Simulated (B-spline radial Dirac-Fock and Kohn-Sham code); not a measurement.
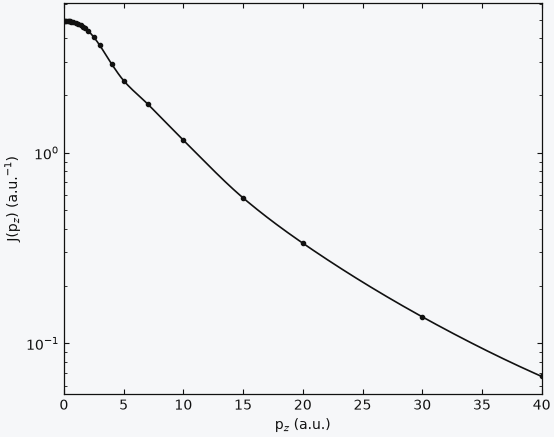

**Figure.** The total Compton profile J(pz). System: Bk¹⁹⁺. The calculation used the impulse approximation on the Dirac–Fock momentum density (average of configuration) (a radial B-spline solver).

J(0) = 4.91 a.u.⁻¹; the profile falls to half at pz ≈ 4.9 a.u. and is 4.38 at 2 a.u. and 2.92 at 4 a.u. Its area over all pz is the number of electrons, 78.
